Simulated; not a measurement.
# BP monolayer: energy less the reference against strain, fitted and tested on a withheld row

System: BP monolayer, 1 B and 1 P in the cell. From the study “BP monolayer under uniaxial strain along the armchair direction, normal to a, with the width clamped”.

Method: DFT LDA, scalar-relativistic, plane waves, PAW; PAW set soft_1. Settings shared by all rows: cutoff 420 eV, 12×12×1 k-mesh. The width is clamped, so the contraction across the strain that a free sheet shows is left out. The starting cell was built on a prototype and not taken from a measurement. The PAW files were made for PBE; the program adapts parts of them to the functional of the run, but their partial waves stay those of PBE, an approximation that was not tested in this session. Only the zone centre was solved, so an instability at another wavevector cannot show here.

Energies are extrapolated to zero smearing, and E0 is that at rest; the cell is clamped and the atoms are relaxed.

Computed values, one withheld:

```tsv
strain (%)	energy less the reference (meV/atom)
-3	19.41
-2	8.51
-1	2.10
0	0.00
1	2.04
2	8.03
3	17.81
4	31.18
5	?
```

**Question.** What energy less the reference should the row at strain = 5 % hold? Fit a suitable law to the other rows.

**Law.** Counted from rest, the energy starts with the square of the strain, and a cubic term holds the first anharmonic part. In symbols, E = c2 x² + c3 x³, x in %, with energy less the reference in meV/atom.

**Fit.** Least squares on 7 rows gives c2 = 2.0677 and c3 = -0.029708.

```tsv
strain (%)	computed	fit	computed − fit
-3	19.41	19.411	-0.001
-2	8.51	8.508	0.002
-1	2.10	2.097	0.003
1	2.04	2.038	0.002
2	8.03	8.033	-0.003
3	17.81	17.807	0.003
4	31.18	31.182	-0.002
```

The cubic term is negative, so stretching costs less than compression of the same size.

**Prediction.** At strain = 5 % the law predicts 47.979 meV/atom. The computed value is 47.96 meV/atom, 0.019 below the prediction. The row lies beyond the fitted rows, so this is an extrapolation. The miss is 8.3 times the rms residual of the fit, 0.002.

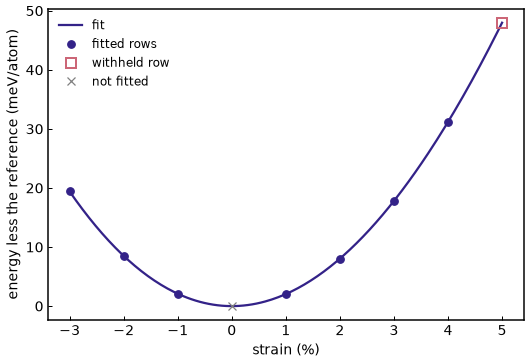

The rows, the fitted law and the withheld row.

Measured cost of this study's runs, whether or not they are used above (LDA, BP, 2 atoms, k-mesh 12×12×1, cutoff 420 eV), all on 4 threads of Arm Neoverse V1, shared host:

| run | runs | wall time |
| --- | --- | --- |
| cell relaxation | 2 | 5.2 to 7 s each |
| DFPT phonons | 9 | 8.8 to 12 s each |
| relaxation of atoms | 8 | 10 to 11 s each |

[Logs are printed without paths, hosts, clocks, repeated set-up lines and the standing remarks that a program may print on its own settings, such as how far it seeks lower states.]

[Hosts, paths, dates, database ids (printed as entryN), source tags and the programs' standing remarks are cut or masked in the printed files.]
